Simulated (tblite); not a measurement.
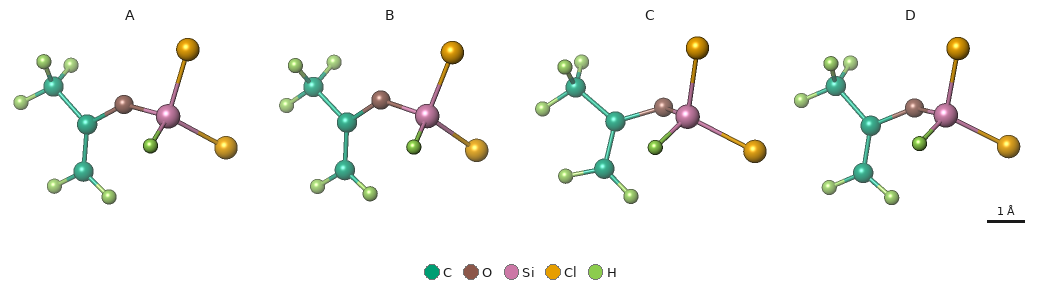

4 geometries from one relaxation of C3H6Cl2OSi, in shuffled order. Style: ball-and-stick. Shown at a tilt.

Method: tblite, GFN2-xTB geometry optimisation, gas phase. 

**Put them in the order of the run, from the start to the converged end.**

C, D, A, B. They are steps 0, 21, 48, 97, at +82.5 kJ/mol, +9.03 kJ/mol, +4.19 kJ/mol relative to the last. The largest move after the best rigid fit is that of the O atom, 1.10 Å. By element the largest moves are O 1.10 Å, Cl 1.03 Å, H 0.69 Å, C 0.36 Å, Si 0.15 Å. Some distances before and after: O–Si 1.755 → 1.614 Å, Cl–Si 2.078 → 1.997 Å, Cl–Si 2.095 → 2.014 Å, C–H 1.120 → 1.085 Å. Among the angles between lasting bonds that change: C–O–Si 115.5° → 136.6°, C–C–O 123.4° → 111.7°, C–C–C 117.5° → 125.2°. Among other motions, groups turn about O–Si by about 75°, C–O by about 70°. After 97 geometry steps the energy has fallen by 82.5 kJ/mol. Cost: 1.3 s on 1 thread of Arm Neoverse N1 (shared host).
